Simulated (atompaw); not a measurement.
Pseudopotential generation for Pr

Praseodymium (Pr, Z = 59), core [Kr] 4d10 5s2, reference valence 4f2 5p6 5d1 6s2 6p0, valence charge 11. Computed at this level: PAW (atompaw) potential, PBEsol, scalar-relativistic, made with atompaw 4.2.0.5.

## Summary

- outcome: generated, with a ghost state
- cutoffs needed: 50 Ry and 90 Ry (the cutoffs, on a coarse ladder, from which the occupation-weighted sum of valence levels, in a spherical-Bessel basis at the reference potential, stays within 10 and 1 mRy of its value at 400 Ry); ghost states and empty shells don't enter this sum
- ghost test: ghost state below the valence levels: s at -44.9 eV (spherical-Bessel basis up to 400 Ry, 20 bohr box)
- lowest eigenvalue of the overlap operator S in a Bessel basis (separate test): 0.37 (s channel)
- overlap eigenvalues printed by atompaw (projector basis): 0.858, 0.867, 1.07, 1.68, 32.5, 42, 172, 830
- share of each valence orbital outside the PAW sphere: 6s 81 %, 5p 3 %, 6p 94 %, 5d 39 %, 4f 1 %
- range over which the phases arctan(r u′/u) at the test radius agree within 0.05 rad (a looser test near the poles than one of phase shifts): s: between about -2.9 and 4.6 Ry; p: over the whole range computed; d: up to about 2.5 Ry; f: up to about 4.3 Ry
- valence energy, all-electron and PAW: −473.3302 and −473.3303 Ry
- hardware: 1 CPU thread, shared host
- wall time: 13 s

## Notes

The potential has a bound ghost state, so it can't be used as it stands.

## Input file
```
Pr 59
GGA-PBESOL scalarrelativistic loggrid 2001 logderivrange -4 5 226
6 6 5 4 0 0
6 1 0
5 2 1
4 3 2
0 0 0
c
c
c
c
c
v
c
c
c
v
v
c
c
v
v
3
3.00 2.30 2.40 2.55
y
1.2
n
n
y
4
n
y
-0.28
n
custom polynom vanderbiltortho sinc
bessel
3.00
3.00
2.90
3.00
3.00
3.00
1.55
1.55
```

The lines that ask for output files, and the closing END, are left off the end of the input.

Launched with:
```bash
atompaw < Pr.input > Pr.log
```

## The program's output
```
 Completed calculations for Pr (AE)

 Exchange-correlation type: GGA, Perdew-Burke-Ernzerhof modified (PBEsol)

 Radial integration grid is logarithmic
 r0 =   1.1407368E-04 h =   6.7303470E-03   n =      2001 rmax =   8.0000000E+01

 Scalar relativistic calculation

 AEatom converged in  36 iterations
   nz     =  59.00
   delta  =       6.947660865795E-15

 All Electron Orbital energies:
  n  l      occupancy      energy
  1  0      2.0000000E+00 -3.0725880E+03
  2  0      2.0000000E+00 -4.9472951E+02
  3  0      2.0000000E+00 -1.0715726E+02
  4  0      2.0000000E+00 -2.1681052E+01
  5  0      2.0000000E+00 -3.1009590E+00
  6  0      2.0000000E+00 -2.8168736E-01
  2  1      6.0000000E+00 -4.4276413E+02
  3  1      6.0000000E+00 -9.0701764E+01
  4  1      6.0000000E+00 -1.6292414E+01
  5  1      6.0000000E+00 -1.7620594E+00
  6  1      0.0000000E+00 -9.7770030E-02
  3  2      1.0000000E+01 -6.7585867E+01
  4  2      1.0000000E+01 -8.5832313E+00
  5  2      1.0000000E+00 -2.2167463E-01
  4  3      2.0000000E+00 -4.5978344E-01

 Total energy
   Total                    :   -18467.70324709540000

 ---
 Completed calculations for Pr (SC)

 Exchange-correlation type: GGA, Perdew-Burke-Ernzerhof modified (PBEsol)

 Radial integration grid is logarithmic
 r0 =   1.1407368E-04 h =   6.7303470E-03   n =      2001 rmax =   8.0000000E+01

 Scalar relativistic calculation

 SCatom converged in   6 iterations
   nz     =  59.00
   delta  =       6.415787439182E-15

 Valence Electron Orbital energies:
  n  l      occupancy      energy
   6  0      2.0000000E+00 -2.8168736E-01
   5  1      6.0000000E+00 -1.7620594E+00
   6  1      0.0000000E+00 -9.7770030E-02
   5  2      1.0000000E+00 -2.2167463E-01
   4  3      2.0000000E+00 -4.5978344E-01

 Total energy
   Total                    :   -18467.70324704027735
   Valence                  :     -473.33024129056332

 PAW parameters:
       lmax =            3
         rc =    3.0171456802732606
        irc =         1514
   rc_shape =    2.3050115413727852
    rc_vloc =    2.4000023689967422
    rc_core =    2.5670985403453344
   Vloc: truncated form - Vps(r)=A.sin(qr)/r for r<rc
   Projector type: polynomial pseudization + Vanderbilt ortho.
   Sinc^2 compensation charge shape zeroed at   2.3050E+00

 Number of basis functions     8
 No.   n  nodes  l      Energy         Cp coeff         Occ
  1    6    5    0   -0.2816874E+00  0.1022992E+03  0.2000000E+01
  2  999    6    0    0.1200000E+01  0.2563944E+01  0.0000000E+00
  3    5    3    1   -0.1762059E+01  0.1530865E+01  0.6000000E+01
  4    6    4    1   -0.9777003E-01  0.1412581E+03  0.0000000E+00
  5    5    2    2   -0.2216746E+00  0.4204048E+02  0.1000000E+01
  6  999    3    2    0.4000000E+01 -0.6527866E+01  0.0000000E+00
  7    4    0    3   -0.4597834E+00 -0.1051023E+03  0.2000000E+01
  8  999    1    3   -0.2800000E+00 -0.2608212E+02  0.0000000E+00

 Eigenvalues of overlap operator (in the basis of projectors):
    1        8.57723924E-01
    2        8.67450344E-01
    3        1.06707272E+00
    4        1.67905032E+00
    5        3.24606789E+01
    6        4.19838438E+01
    7        1.71610688E+02
    8        8.29618863E+02

 Orbital leakage outside PAW augmentation regions
   orb  is_core?  %out_of_sphere
   1 0    T           0.00
   2 0    T          -0.00
   3 0    T          -0.00
   4 0    T           0.00
   5 0    T           0.71
   6 0    F          81.42
   2 1    T           0.00
   3 1    T           0.00
   4 1    T           0.00
   5 1    F           3.25
   6 1    F          94.40
   3 2    T           0.00
   4 2    T           0.00
   5 2    F          38.57
   4 3    F           1.20

 Summary of PAW energies
   Total valence energy     :   -473.33027154718712
   Smooth energy            :     31.96849024231114
   One center               :   -505.29876178949826
   Smooth kinetic           :     18.44045817731505
   Vloc energy              :      6.47136134573941
   Smooth exch-corr         :     -6.02665901302852
   One-center xc            :   -417.92371017093240
```

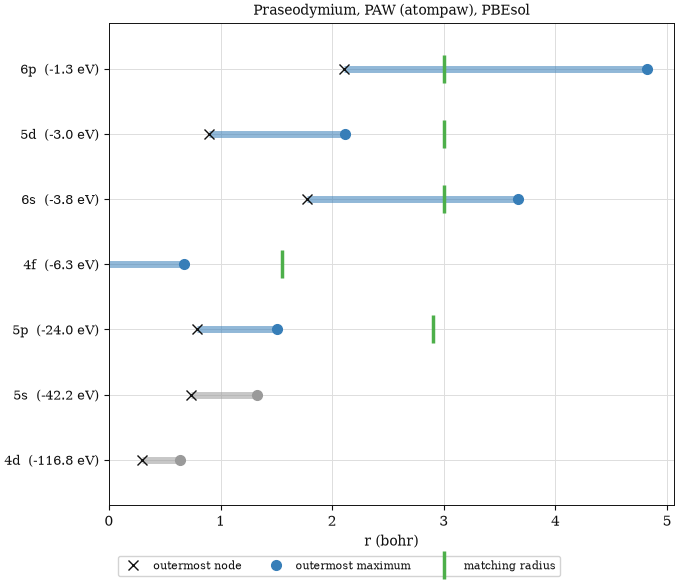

Outer shells of the all-electron reference atom: each bar runs from the outermost node (or the nucleus) to the outermost maximum of u(r); the tick is the radius chosen for the pseudo-wave. Shells without a tick have no pseudo-wave of their own. Levels, nodes and maxima are from ld1.x, scalar-relativistic.

- Radii against the shells: 5p: 2.90 bohr, outside the maximum; 4f: 1.55 bohr, outside the maximum; 6s: 3.00 bohr, between node and maximum; 5d: 3.00 bohr, outside the maximum; 6p: 3.00 bohr, between node and maximum.

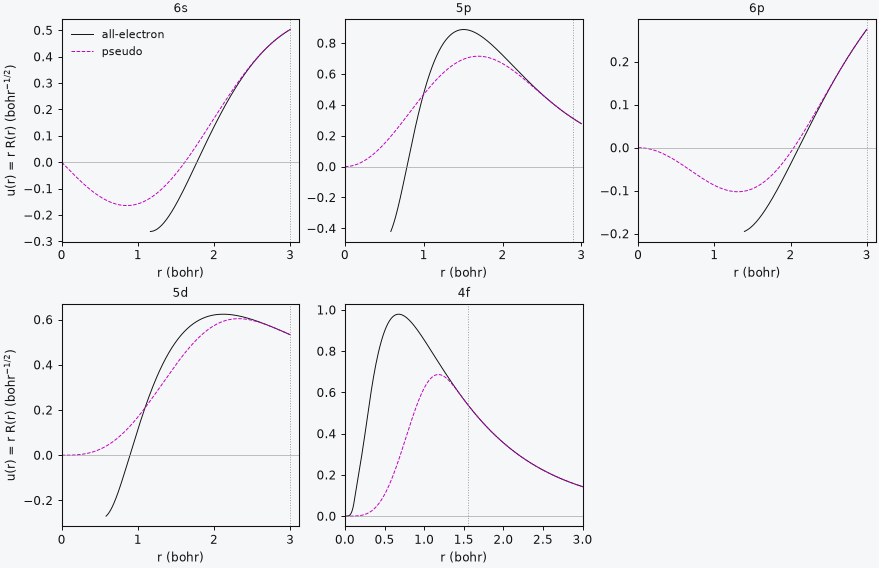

All-electron valence functions (solid) with their pseudo partners (dashed). Dotted lines mark the matching radii. The innermost oscillations of some all-electron curves aren't drawn. Pseudo-waves: 6s has a node at about 1.6 bohr; 5p has no node; 6p has a node at about 2.0 bohr; 5d has no node; 4f has no node. A node in 6p is allowed, since a lower shell of the same l is also in the valence. The node in 6s is a flaw: the lowest valence state of a channel should be nodeless.

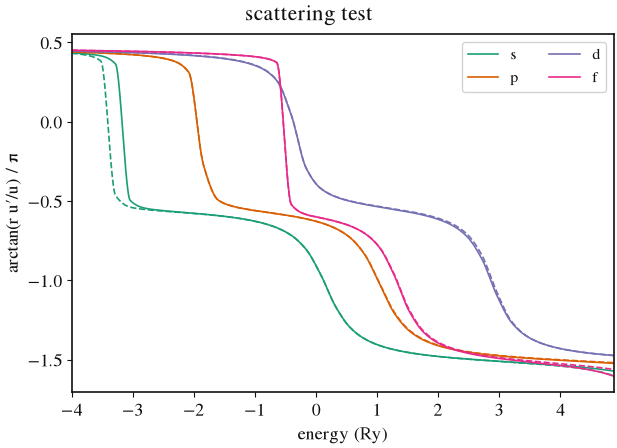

Unwrapped phase arctan(r u′/u) in units of π against energy, all-electron (solid) and pseudo (dashed); the pseudo phase is matched to the all-electron one at the reference energy. Here u = r R(r). A near-vertical step is a level narrower than the spacing of the points behind the curves.

- First channel to depart above its reference energy: the d channel: its phase error passes 0.05 rad 2.7 Ry above its reference energy, against 4.7 Ry for f.
- Range over which the phases agree within 0.05 rad: s: between about -2.9 and 4.6 Ry; p: over the whole range drawn; d: up to about 2.5 Ry; f: up to about 4.3 Ry. The potential isn't sound: its ghost test gives ghost state below the valence levels: s at -44.9 eV.

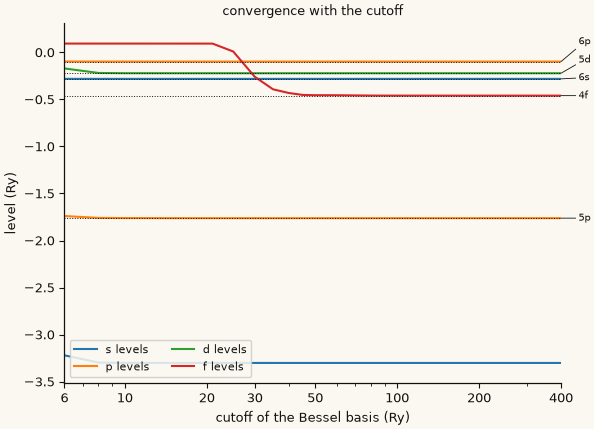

The pseudo-atom Hamiltonian at the reference potential is diagonalised in spherical Bessel functions (20 bohr box) up to the cutoff. Curves: the lowest levels of each channel that holds a bound state. Dotted lines: the all-electron valence levels.

- Ghost states: ghost state below the valence levels: s at -44.9 eV. A ghost is a state of the pseudo-atom that lies below a valence level of its channel, or is bound in a channel without one, and matches no all-electron valence level; bound levels above the valence ones can be real empty states. The s ghost lies close to the 5s core level of the all-electron atom (-3.10 Ry), so the potential binds a state that should have stayed in the core. In Ry: s -3.30.
- All-electron valence levels: 6s: -0.28 Ry; 5p: -1.76 Ry; 6p: -0.10 Ry; 5d: -0.22 Ry; 4f: -0.46 Ry.
- Onset of the ghost: the lowest s curve lies clearly below the lowest valence level of its channel already at the lowest cutoff, 6 Ry, and ends at -3.30 Ry.
